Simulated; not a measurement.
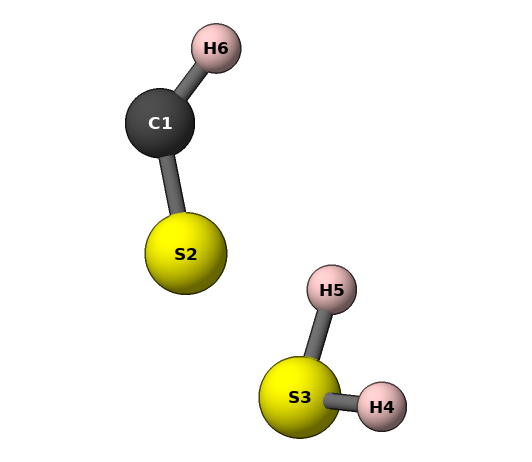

The questions are on Mulliken charges. Charge 0, doublet. The computed structure is the end point of a PBE-D4/def2-SVP optimisation. No frequency run is at hand to confirm it as a minimum. Method: UKS PBE-D4/def2-SVP.

List the Mulliken charges.

```json
{"atom": "C1", "value (e)": "−0.16"}
{"atom": "S2", "value (e)": "0.02"}
{"atom": "S3", "value (e)": "−0.11"}
{"atom": "H4", "value (e)": "0.08"}
{"atom": "H5", "value (e)": "0.08"}
{"atom": "H6", "value (e)": "0.09"}
```

Mulliken values depend strongly on the basis set and can even reverse the polarity of a bond.

Run time: the run behind this (6 atoms in its input) needed 40 s (wall time) on 2 threads of Arm Neoverse V1. The host was shared, so the time is rough. The program was a development build.
